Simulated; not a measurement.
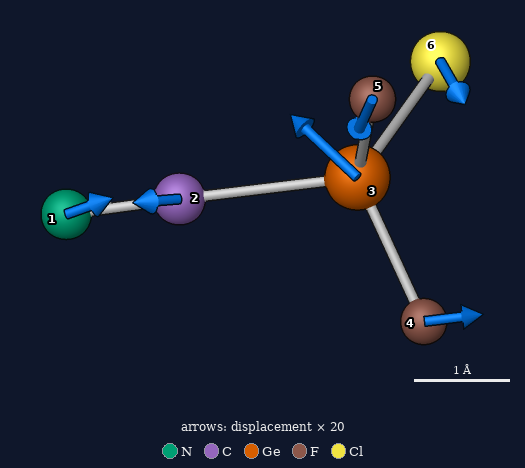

This is a relaxation of GeCNClF2 (coarse preliminary run). The starting structure is drawn; blue arrows show the displacements, 20 times their true length. The two geometries are superimposed by the best rigid fit.

A ball-and-stick model, seen from a free direction.

The start comes from a force field.

Level of theory: RKS PBE-D4/def2-SVP. Set-up: force threshold 0.03 eV/Å; at most 200 steps.

Q: Describe the change and its energy.

A: The atom that moves furthest after the best rigid fit is Ge3 (0.053 Å). Largest moves by element: Ge 0.053 Å, F 0.044 Å, Cl 0.041 Å, C 0.029 Å, N 0.029 Å. Some distances before and after: Ge3–F4 1.673 → 1.730 Å, N1–C2 1.222 → 1.172 Å, Ge3–Cl6 2.170 → 2.123 Å, Ge3–F5 1.769 → 1.730 Å. Among the angles between lasting bonds that change: C2–Ge3–Cl6 108.7° → 111.9°, F4–Ge3–F5 109.5° → 106.9°, F4–Ge3–Cl6 112.6° → 110.2°. After 4 geometry steps the energy has fallen by 5.34 kcal/mol. The largest force component goes from 3.5 to 0.0049 eV/Å. The run took of the order of 24 core-seconds on a shared host.
